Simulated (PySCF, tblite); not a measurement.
# C5H8BBrCl2: geometry, infrared bands and NMR shifts

What infrared bands and NMR shifts should C5H8BBrCl2 (`C=C(C)[C@H](Br)CB(Cl)Cl`) show?

Computed with tblite 0.8.0 and PySCF 2.14.0, with density-fitted response routines of our own, on a single molecule in the gas phase. Atoms are numbered from 0 throughout.

**1. Starting geometry**

17 atoms, charge 0, multiplicity 1; geometry from: force field or distance geometry start.

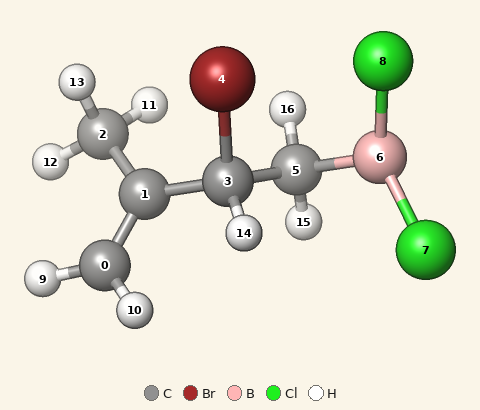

The starting geometry (carbon grey, bromine red, boron pink, chlorine green, hydrogen white), atoms numbered.

**2. Geometry optimisation with GFN2-xTB**

The job: settings as JSON, then the geometry in Å.

```
{"job": {"kind": "relax", "xc": "GFN2-xTB", "basis": "xTB"}, "charge": 0, "multiplicity": 1}
C     -1.575300    -0.899200     1.300200
C     -1.029500    -0.093900     0.377500
C     -1.926400     0.548600    -0.580200
C      0.444000     0.086800     0.397100
Br     0.778800     1.985900     0.571200
C      1.130200    -0.353300    -0.866800
B      2.696900    -0.069100    -0.621600
Cl     3.618200    -1.221200     0.500200
Cl     3.156000     1.709300    -0.459800
H     -2.662800    -1.069300     1.344800
H     -0.927400    -1.379300     2.015300
H     -1.439900     0.560600    -1.572300
H     -2.933700     0.067800    -0.625100
H     -2.064400     1.624300    -0.290100
H      0.905700    -0.421400     1.291800
H      0.967400    -1.403700    -1.115400
H      0.855200     0.339200    -1.676500
```

Launch:

```console
$ OMP_NUM_THREADS=1 python probes_run.py task.json out
```

The driver reads the jobs from task.json and runs them one after another.

What it wrote:

```text
step      E/eV     max force
  0    -794.14201    3.504
  1    -794.68787    2.707
  2    -795.21057    2.101
  3    -795.36350    1.004
  4    -795.45474    0.766
  5    -795.52305    0.553
  6    -795.55564    0.471
  7    -795.58015    0.347
  8    -795.59803    0.319
  9    -795.61708    0.354
 10    -795.63412    0.308
 11    -795.64819    0.291
 12    -795.65824    0.243
 13    -795.66546    0.196
 14    -795.67190    0.253
 15    -795.67862    0.234
 16    -795.68525    0.235
 17    -795.69160    0.254
 18    -795.69778    0.210
 19    -795.70371    0.190
 20    -795.70864    0.171
 21    -795.71237    0.181
 22    -795.71555    0.175
 23    -795.71861    0.135
 24    -795.72134    0.131
 25    -795.72354    0.130
 26    -795.72557    0.134
 27    -795.72794    0.143
 28    -795.73038    0.138
 29    -795.73211    0.103
 30    -795.73307    0.069
 31    -795.73378    0.062
 32    -795.73459    0.075
 33    -795.73538    0.067
 34    -795.73595    0.049
 35    -795.73637    0.042
 36    -795.73687    0.056
 37    -795.73756    0.084
 38    -795.73840    0.081
 39    -795.73929    0.080
 40    -795.74014    0.085
 41    -795.74094    0.070
 42    -795.74167    0.081
 43    -795.74227    0.059
 44    -795.74282    0.067
 45    -795.74343    0.073
 46    -795.74410    0.066
 47    -795.74481    0.082
 48    -795.74559    0.090
 49    -795.74665    0.107
 50    -795.74827    0.140
 51    -795.75060    0.165
 52    -795.75338    0.169
 53    -795.75622    0.104
 54    -795.75727    0.283
 55    -795.76105    0.168
 56    -795.76379    0.161
 57    -795.76809    0.122
 58    -795.76981    0.112
 59    -795.77206    0.101
 60    -795.77358    0.104
 61    -795.77495    0.085
 62    -795.77545    0.110
 63    -795.77656    0.094
 64    -795.77720    0.082
 65    -795.77820    0.054
 66    -795.77874    0.066
 67    -795.77923    0.049
 68    -795.77966    0.046
 69    -795.78016    0.046
 70    -795.78078    0.051
 71    -795.78137    0.067
 72    -795.78174    0.042
 73    -795.78201    0.037
 74    -795.78227    0.044
 75    -795.78263    0.049
 76    -795.78299    0.057
 77    -795.78330    0.044
 78    -795.78355    0.029
 79    -795.78374    0.031
 80    -795.78390    0.026
 81    -795.78407    0.042
 82    -795.78426    0.031
 83    -795.78450    0.033
 84    -795.78474    0.039
 85    -795.78500    0.042
 86    -795.78537    0.042
 87    -795.78572    0.035
 88    -795.78599    0.036
 89    -795.78620    0.030
 90    -795.78640    0.035
 91    -795.78667    0.036
 92    -795.78701    0.042
 93    -795.78737    0.057
 94    -795.78763    0.045
 95    -795.78790    0.044
 96    -795.78814    0.040
 97    -795.78845    0.052
 98    -795.78872    0.065
 99    -795.78902    0.052
100    -795.78920    0.027
101    -795.78930    0.022
102    -795.78937    0.022
103    -795.78944    0.025
104    -795.78952    0.022
105    -795.78960    0.021
106    -795.78968    0.022
107    -795.78975    0.019
108    -795.78981    0.017
109    -795.78985    0.018
110    -795.78987    0.010
111    -795.78988    0.007
```

Step by step: (not every step is listed)

| step | energy from step 0 (eV) | largest force (eV/Å) |
| --- | --- | --- |
| 0 | 0.0000 | 3.5038 |
| 1 | -0.5459 | 2.7065 |
| 2 | -1.0686 | 2.1013 |
| 3 | -1.2215 | 1.0043 |
| 4 | -1.3127 | 0.7661 |
| 5 | -1.3810 | 0.5535 |
| 6 | -1.4136 | 0.4710 |
| 7 | -1.4381 | 0.3471 |
| 8 | -1.4560 | 0.3190 |
| 17 | -1.5496 | 0.2539 |
| 26 | -1.5836 | 0.1341 |
| 35 | -1.5944 | 0.0417 |
| 44 | -1.6008 | 0.0672 |
| 53 | -1.6142 | 0.1041 |
| 62 | -1.6334 | 0.1099 |
| 71 | -1.6394 | 0.0675 |
| 80 | -1.6419 | 0.0256 |
| 89 | -1.6442 | 0.0301 |
| 98 | -1.6467 | 0.0651 |
| 106 | -1.6477 | 0.0217 |
| 107 | -1.6477 | 0.0193 |
| 108 | -1.6478 | 0.0169 |
| 109 | -1.6478 | 0.0176 |
| 110 | -1.6479 | 0.0105 |
| 111 | -1.6479 | 0.0072 |

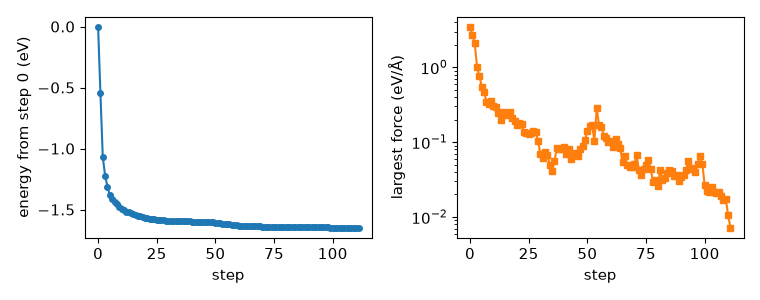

Energy and largest force along the relaxation.

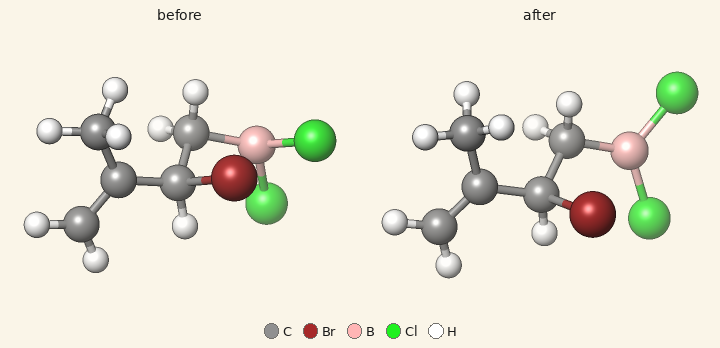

Before and after, at one scale.

Distances of close pairs at the start and the end, largest changes first:

| bond | before (Å) | after (Å) | change (Å) |
| --- | --- | --- | --- |
| B6–Cl7 | 1.853 | 1.716 | -0.138 |
| B6–Cl8 | 1.844 | 1.716 | -0.127 |
| C3–Br4 | 1.936 | 1.993 | +0.056 |
| C3–H14 | 1.128 | 1.091 | -0.037 |
| C1–C2 | 1.461 | 1.497 | +0.036 |
| C2–H13 | 1.123 | 1.089 | -0.033 |
| C2–H12 | 1.117 | 1.086 | -0.031 |
| C0–H9 | 1.102 | 1.076 | -0.025 |

The next job starts from the end point, and lists it.

**3. Vibrational analysis with GFN2-xTB**

The job: settings as JSON, then the geometry in Å.

```
{"job": {"kind": "ir", "xc": "GFN2-xTB", "basis": "xTB"}, "charge": 0, "multiplicity": 1}
C     -1.696217    -1.079307     1.253708
C     -1.101352    -0.219761     0.439239
C     -1.831792     0.513952    -0.641962
C      0.361017     0.069559     0.586691
Br     0.571520     1.907194     1.327545
C      1.157651    -0.014378    -0.714372
B      2.740846     0.120118    -0.540957
Cl     3.525469    -0.395968     0.894672
Cl     3.695829     0.735321    -1.827533
H     -2.746345    -1.299812     1.170577
H     -1.160445    -1.597608     2.031184
H     -1.565498     0.117364    -1.621567
H     -2.905180     0.409891    -0.512935
H     -1.578304     1.573017    -0.622423
H      0.804239    -0.572483     1.349685
H      0.934288    -0.989874    -1.163988
H      0.787277     0.734804    -1.417475
```

What it wrote:

```text
mode    cm-1     km/mol
  1      14.7      0.42
  2      43.4      0.59
  3      60.7      0.12
  4      84.0      1.35
  5     133.4      0.15
  6     163.0      0.28
  7     203.6      4.96
  8     235.3      1.62
  9     257.3      0.75
 10     299.1      1.51
 11     353.1      0.57
 12     397.3     17.59
 13     453.3      0.78
 14     492.1      5.29
 15     573.5      1.10
 16     592.6      9.72
 17     716.5      5.38
 18     741.8     65.91
 19     841.0     38.94
 20     879.5     32.46
 21     905.3     28.43
 22     958.4      7.86
 23     988.0     70.45
 24    1033.5     18.26
 25    1045.4      3.47
 26    1063.4     21.31
 27    1116.5     21.62
 28    1202.9     36.00
 29    1218.1     38.95
 30    1274.2      5.17
 31    1312.5     20.67
 32    1400.3     22.47
 33    1421.1      3.51
 34    1445.0     14.97
 35    1478.6      5.20
 36    1482.5      4.61
 37    1710.6     10.42
 38    2921.3      5.66
 39    2967.9     13.10
 40    2986.9     12.85
 41    3003.4     17.01
 42    3021.5     20.67
 43    3059.4     16.98
 44    3106.7      9.33
 45    3134.5     33.33
```

The strongest bands and the atoms that carry them (share of the mass-weighted mode):

| cm⁻¹ | km/mol | atoms |
| --- | --- | --- |
| 742 | 65.9 | B6 63 % |
| 841 | 38.9 | C5 24 %, H15 21 %, B6 17 %, C3 14 % |
| 880 | 32.5 | C3 30 %, C2 23 %, B6 10 % |
| 905 | 28.4 | H9 40 %, H10 33 %, C0 23 % |
| 988 | 70.5 | B6 59 %, C5 21 % |
| 1203 | 36.0 | H14 65 %, C3 14 %, H16 10 % |
| 1218 | 39.0 | H14 34 %, H15 26 %, H16 14 %, C5 13 % |
| 3134 | 33.3 | H9 64 %, H10 26 % |

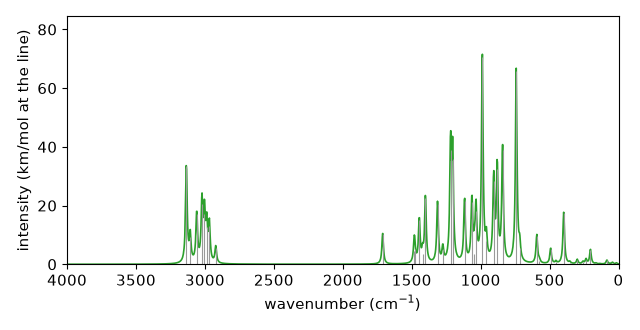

The infrared spectrum from these modes, unscaled. Lines are broadened to a width of 14 cm⁻¹ (Lorentzian).

**4. Shielding tensors: PBE0/pcSseg-1**

Same as in step 3 but for these lines:

```diff
@@ -1,2 +1,2 @@
-{"job": {"kind": "ir", "xc": "GFN2-xTB", "basis": "xTB"}, "charge": 0, "multiplicity": 1}
+{"job": {"kind": "nmr", "xc": "PBE0", "basis": "pcSseg-1"}, "charge": 0, "multiplicity": 1}
 C     -1.696217    -1.079307     1.253708
```

With the program's defaults for keys left out, this is: GIAO PBE0/pcSseg-1 NMR shielding, non-relativistic, gas phase.

What it wrote:

```text
coarse grid: 70824 points
cycle   1  E = -3713.5576467567  dE = -1.417e-01  |g| = 7.906e-01  |ddm| = 3.858e+00
cycle   2  E = -3713.5549549120  dE =  2.692e-03  |g| = 5.643e-01  |ddm| = 8.312e-01
cycle   3  E = -3713.6071379222  dE = -5.218e-02  |g| = 1.824e-01  |ddm| = 5.870e-01
cycle   4  E = -3713.6147349894  dE = -7.597e-03  |g| = 6.512e-02  |ddm| = 2.205e-01
cycle   5  E = -3713.6157105306  dE = -9.755e-04  |g| = 1.505e-02  |ddm| = 7.131e-02
cycle   6  E = -3713.6157678138  dE = -5.728e-05  |g| = 3.358e-03  |ddm| = 1.806e-02
cycle   7  E = -3713.6157704799  dE = -2.666e-06  |g| = 1.059e-03  |ddm| = 3.984e-03
final grid: 146792 points
cycle   8  E = -3713.6158586583  dE =  1.652e-07  |g| = 1.422e-03  |ddm| = 2.997e-03
cycle   9  E = -3713.6158581798  dE =  4.785e-07  |g| = 1.979e-03  |ddm| = 3.390e-03
cycle  10  E = -3713.6158591746  dE = -9.948e-07  |g| = 1.361e-04  |ddm| = 1.946e-03
cycle  11  E = -3713.6158591789  dE = -4.306e-09  |g| = 2.464e-05  |ddm| = 1.339e-04
cycle  12  E = -3713.6158591790  dE = -1.146e-10  |g| = 7.972e-06  |ddm| = 2.761e-05
converged SCF energy = -3713.6158591790

GIAO shielding tensors (ppm)
atom      isotropic    diamagn.    paramagn.     s11        s22        s33       span
  0 C       66.003     251.563    -185.560    -32.854     87.593    143.270    176.124
  1 C       31.078     259.692    -228.614    -93.543     32.510    154.267    247.811
  2 C      167.468     245.771     -78.303    156.821    160.288    185.295     28.474
  3 C      116.364     246.831    -130.468     91.629    120.615    136.847     45.217
  4 Br    2006.636    3124.207   -1117.571   1266.853   1816.632   2936.422   1669.569
  5 C      143.612     252.086    -108.474    119.372    145.605    165.859     46.487
  6 B       38.024     189.113    -151.089     -1.448     29.467     86.052     87.500
  7 Cl     678.504    1147.111    -468.607    366.707    719.894    948.913    582.206
  8 Cl     653.881    1145.639    -491.758    354.190    722.512    884.941    530.751
  9 H       26.487      30.172      -3.684     23.742     24.596     31.123      7.381
 10 H       26.229      31.531      -5.302     22.742     24.448     31.498      8.756
 11 H       29.817      29.505       0.312     24.881     29.226     35.345     10.463
 12 H       29.924      29.040       0.884     25.554     27.946     36.271     10.717
 13 H       29.208      29.191       0.017     23.837     31.605     32.183      8.346
 14 H       26.523      33.325      -6.802     22.412     26.364     30.792      8.381
 15 H       30.162      31.185      -1.023     25.516     29.039     35.932     10.417
 16 H       29.090      31.772      -2.682     24.789     29.982     32.500      7.711
```

Wall time 1.7 min (1 thread of Arm Neoverse N1, shared host); peak memory 1.1 GiB.

Shifts follow as δ = σ(reference) − σ, with reference shieldings (ppm) from runs at the same level and on the same kind of geometry: 1H TMS 31.72, 13C TMS 186.9, 11B BF3·OEt2 100.1, 35Cl HCl 950, 79Br HBr 2622. The references are single molecules in the gas phase. Atoms listed in one row are averaged.

| atoms | environment | σ (ppm) | δ (ppm) | δ scaled to CDCl3 |
| --- | --- | --- | --- | --- |
| C1 | fully substituted alkene carbon | 31.1 | 155.8 | 150.2 |
| C0 | terminal =CH2 carbon | 66.0 | 120.9 | 116.1 |
| C3 | allylic sp3 CH bonded to Br | 116.4 | 70.6 | 52.1 |
| C5 | sp3 CH2 bonded to B | 143.6 | 43.3 | 40.4 |
| C2 | allylic methyl carbon | 167.5 | 19.5 | 17.1 |
| H10 | hydrogen on a terminal =CH2 carbon | 26.23 | 5.49 | 5.28 |
| H9 | hydrogen on a terminal =CH2 carbon | 26.49 | 5.23 | 5.04 |
| H14 | hydrogen on an allylic sp3 CH bonded to Br | 26.52 | 5.19 | 5.00 |
| H16 | hydrogen on an sp3 CH2 bonded to B | 29.09 | 2.63 | 2.58 |
| H11, H12, H13 | hydrogen on an allylic methyl carbon | 29.65 | 2.07 | 2.05 |
| H15 | hydrogen on an sp3 CH2 bonded to B | 30.16 | 1.55 | 1.57 |
| Br4 | bromine bonded to C | 2007 | 615 | – |
| B6 | boron bonded to C, 2 Cl | 38.0 | 62.0 | – |
| Cl7, Cl8 | chlorine bonded to B | 666 | 284 | – |

The scaled column applies a straight-line fit of computed shieldings to shifts measured in CDCl3, with any fitted terms for Cl, Br or S neighbours (root-mean-square error 0.16 ppm for H, 1.9 ppm for C).

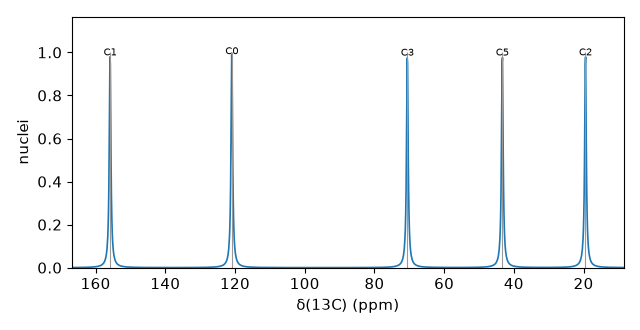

13C lines at the computed shifts, without couplings. Lines are broadened to a width of 0.55 ppm (Lorentzian).

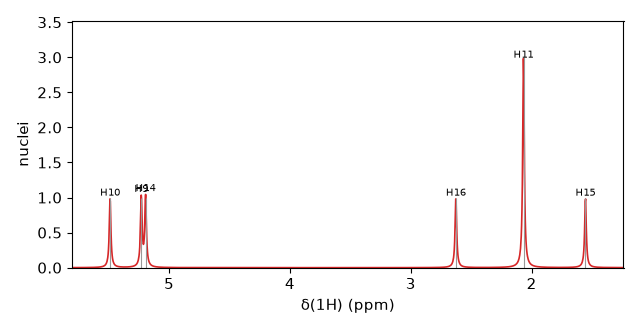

1H lines at the computed shifts, without couplings. Lines are broadened to a width of 0.02 ppm (Lorentzian).

Charges from the same density, by scheme (e):

| atoms | Mulliken | IAO | Hirshfeld | ESP fit |
| --- | --- | --- | --- | --- |
| C0 | -0.03 | -0.32 | -0.10 | -0.54 |
| C1 | -0.35 | 0.03 | 0.01 | 0.26 |
| C2 | -0.14 | -0.43 | -0.12 | -0.41 |
| C3 | -0.26 | -0.11 | 0.00 | -0.38 |
| Br4 | -0.14 | -0.10 | -0.05 | -0.08 |
| C5 | -0.33 | -0.41 | -0.16 | 0.03 |
| B6 | 0.47 | 0.15 | 0.17 | 0.12 |
| Cl7, Cl8 | -0.16 | -0.03 | -0.04 | -0.08 |

Mulliken charges:

C0 -0.03; C1 -0.35; C2 -0.14; C3 -0.26; Br4 -0.14; C5 -0.33; B6 0.47; Cl7 -0.16; Cl8 -0.16; H9 0.11; H10 0.11; H11 0.13; H12 0.12; H13 0.14; H14 0.16; H15 0.17; H16 0.16

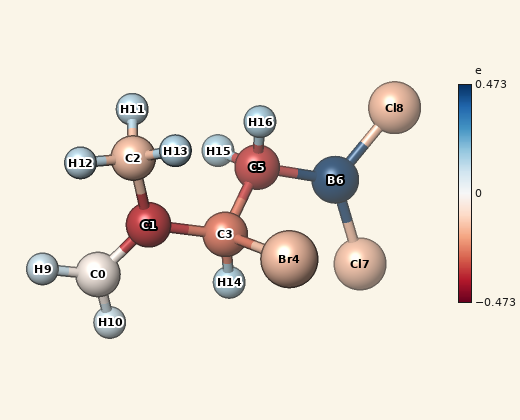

Mulliken charges, as colours on the atoms.

Mayer bond orders: C0–C1 1.98, C1–C2 1.03, C1–C3 1.00, C3–Br4 1.00, C3–C5 0.99, C5–B6 0.99, B6–Cl7 1.19, B6–Cl8 1.19.

**5. Outcome**

| quantity | value |
| --- | --- |
| strongest single infrared mode (GFN2-xTB) | 988 cm⁻¹, 70 km/mol |
| zero-point energy (GFN2-xTB) | 75.5 kcal/mol |
| 13C shifts against TMS (PBE0/pcSseg-1) | 155.8, 120.9, 70.6, 43.3, 19.5 ppm |
| 1H shifts against TMS (PBE0/pcSseg-1, means over atoms taken as alike) | 5.49, 5.23, 5.19, 2.63, 2.07, 1.55 ppm |
| 79Br shifts against HBr (PBE0/pcSseg-1) | 615 ppm |
| 11B shifts against BF3·OEt2 (PBE0/pcSseg-1) | 62.0 ppm |
| 35Cl shifts against HCl (PBE0/pcSseg-1, means over atoms taken as alike) | 284 ppm |

In words: Over 111 steps the energy fell by 1.648 eV; of the close pairs, B6–Cl7 changed most, 1.853 to 1.716 Å. All 45 modes are real, so the xTB geometry is a minimum. The strongest single mode, at 988 cm⁻¹, moves mainly B6. Unscaled tight-binding wavenumbers are off by several per cent, some by more. Its intensities can rank the bands wrongly. C3 stands next to heavy halogen, whose spin-orbit shielding this run leaves out, so the computed shift lies too far downfield, most of all for carbon beside Br or I. C1 (fully substituted alkene carbon) lies farthest downfield among carbon, at 155.8 ppm; as expected for a trigonal carbon in a double bond. At PBE0/pcSseg-1: Shielding is most anisotropic at Br4 (span 1670 ppm, paramagnetic term -1118 ppm). Spin-orbit coupling is left out, which matters for shieldings and couplings at and beside the heavy atoms.
